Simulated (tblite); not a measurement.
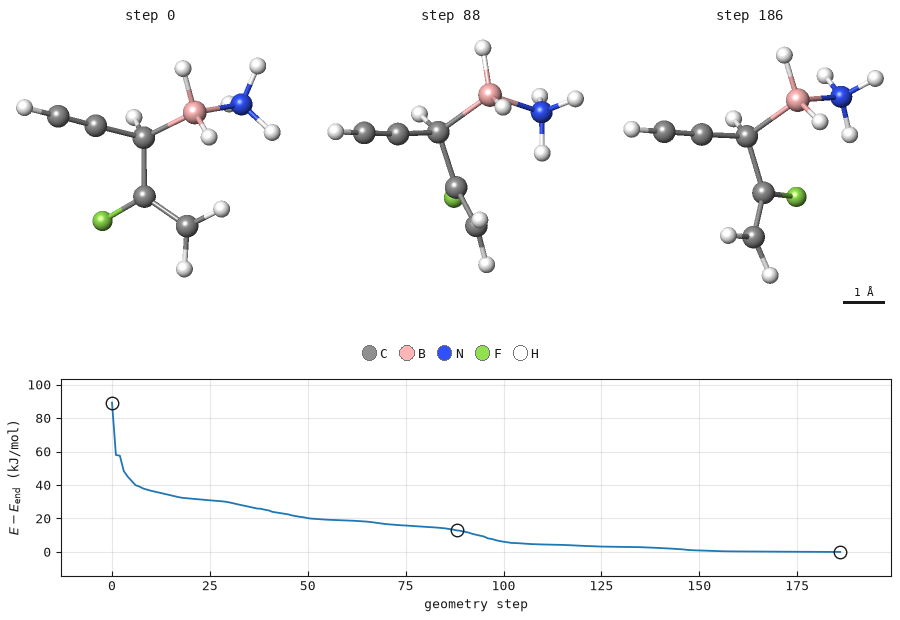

Frames of a relaxation of C₅H₉BFN, marked on the history of the run. A ball-and-stick model, seen at a tilt.

Computed with GFN2-xTB geometry optimisation, gas phase in tblite. 

Describe the path.

Answer. The energy falls by 89.2 kJ/mol in 186 geometry steps. An H atom moves most after the best rigid fit: 2.50 Å. By element the largest moves are H 2.50 Å, F 2.45 Å, C 0.94 Å, N 0.33 Å, B 0.32 Å. Near-neighbour distances that change, for instance: B–C 1.546 → 1.664 Å, B–N 1.528 → 1.641 Å, C–C 1.486 → 1.446 Å, H–N 1.053 → 1.014 Å. Among the angles between lasting bonds that change: C–C–C 119.6° → 130.2°, C–B–N 114.9° → 105.2°, C–C–F 120.8° → 111.9°. Groups turn about C–C by about 100°, B–N by about 45°. From step 0 to 88: the F atom moves most (1.64 Å), energy −76.3 kJ/mol. From step 88 to 186: an H atom moves most (1.24 Å), energy −12.9 kJ/mol.

The GFN2-xTB geometry optimisation behind this (17 atoms in its input) needed 2 s of wall time on one thread of Arm Neoverse N1, with a peak memory of 0.18 GiB. The host was shared with other jobs.
